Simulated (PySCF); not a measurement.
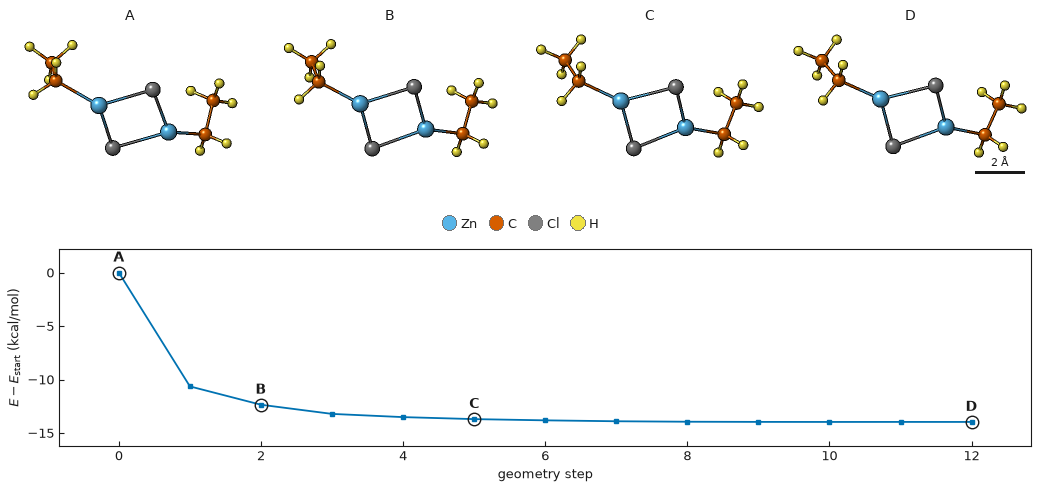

Frames of a relaxation of C₄H₁₀Cl₂Zn₂, marked on the history of the run. The picture is a ball-and-stick view, seen at a tilt.

The start comes from GFN2-xTB. Its atoms were then displaced at random by about 0.03 Å.

Method: PySCF, PBE0-D3(BJ)/def2-SVP geometry optimisation, gas phase. 

Describe the path.

Answer. An H atom moves most after the best rigid fit: 0.68 Å. By element the largest moves are H 0.68 Å, Zn 0.52 Å, C 0.43 Å, Cl 0.21 Å. Some distances before and after: C–Zn 2.056 → 1.962 Å, Cl–Zn 2.385 → 2.321 Å, Cl–Zn 2.421 → 2.362 Å, C–H 1.049 → 1.103 Å. Bond angles that change, for instance: Zn–C–H 118.1° → 107.3°, Zn–Cl–Zn 96.7° → 87.7°, Zn–C–C 105.5° → 114.3°. The energy falls by 14.0 kcal/mol in 12 geometry steps. From step 0 to 2: an H atom moves most (0.30 Å), energy −12.4 kcal/mol. From step 2 to 5: an H atom moves most (0.45 Å), energy −1.34 kcal/mol. From step 5 to 12: an H atom moves most (0.20 Å), energy −0.26 kcal/mol.

| step | E − E(0), kcal/mol |
| --- | --- |
| 0 | 0.00 |
| 1 | -10.64 |
| 2 | -12.35 |
| 3 | -13.21 |
| 4 | -13.51 |
| 5 | -13.70 |
| 6 | -13.81 |
| 7 | -13.90 |
| 8 | -13.94 |
| 9 | -13.96 |
| 10 | -13.96 |
| 11 | -13.96 |
| 12 | -13.96 |

The PBE0-D3(BJ)/def2-SVP geometry optimisation behind this (18 atoms in its input) took 4.4 min (wall time) on 2 threads of Intel Xeon Platinum 8259CL, with a peak memory of 1.3 GiB. The host was shared with other jobs.
